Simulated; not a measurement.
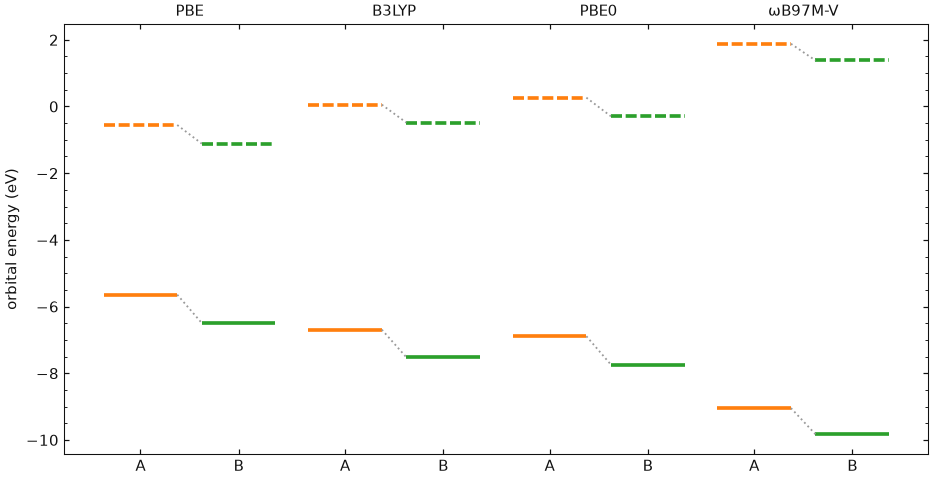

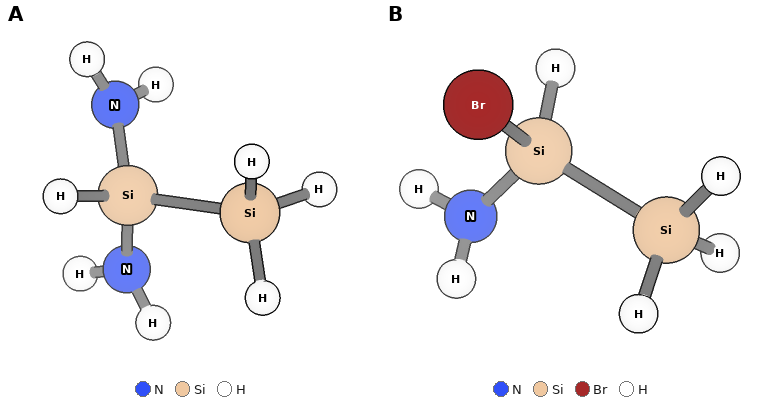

One change: A, Si₂N₂H₈ (SMILES N[SiH](N)[SiH3]), becomes B, Si₂NH₆Br (SMILES N[Si@H]([SiH3])Br). NH₂ on Si is replaced by Br. HOMO (solid) and LUMO (dashed) computed in def2-TZVPP at PBE0-D4/def2-TZVP geometries, both minima by their frequencies, gas phase. Empty levels above zero depend strongly on the basis.

> What does the change do to HOMO and LUMO?

PBE: the HOMO falls by 0.85 eV, the LUMO falls by 0.56 eV, and the separation goes from 5.09 to 5.38 eV. B3LYP: the HOMO falls by 0.83 eV, the LUMO falls by 0.54 eV, and the separation goes from 6.75 to 7.04 eV. PBE0: the HOMO falls by 0.85 eV, the LUMO falls by 0.56 eV, and the separation goes from 7.15 to 7.45 eV. ωB97M-V: the HOMO falls by 0.79 eV, the LUMO falls by 0.50 eV, and the separation goes from 10.93 to 11.21 eV.

> Do the functionals agree on the effect?

They agree on the direction for both levels; the HOMO shift lies between −0.85 and −0.79 eV and the LUMO shift between −0.56 and −0.50 eV, while the separations themselves differ by up to 5.8 eV between functionals.
